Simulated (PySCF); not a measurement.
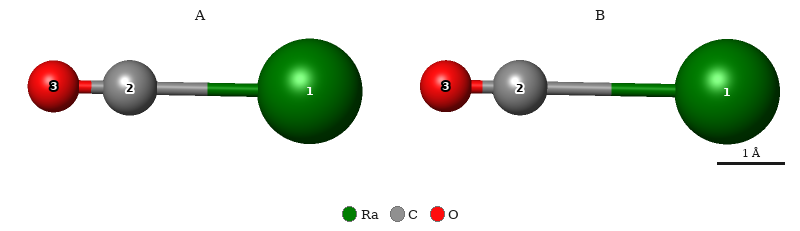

Two geometries of RaCO (charge +2), drawn at one scale. One is the start of a relaxation, the other its converged end. A ball-and-stick model, seen at a tilt.

These are results of PySCF, RKS PBE0, Ra CRENBL with ECP78, C def2-SVP, O def2-SVP; non-relativistic Hamiltonian with scalar-relativistic core potentials; density fitting, not measurements. Set-up: symmetry kept (C∞v).

Which geometry has the lower energy?

Structure B is the relaxed one. The energy falls by 37.5 kJ/mol in 6 geometry steps. Largest force component: 6.2 eV/Å at the start, 0.004 eV/Å at the end. The atom that moves furthest after the best rigid fit is Ra1 (0.26 Å). By element the largest moves are Ra 0.26 Å, C 0.15 Å, O 0.12 Å. Some distances before and after: Ra1–C2 2.714 → 3.127 Å, C2–O3 1.150 → 1.117 Å.

Run time: the PySCF run behind this (3 atoms in its input) took 6.3 s on 2 threads of AMD EPYC 7R43 (Zen 3). The host was shared with other jobs.
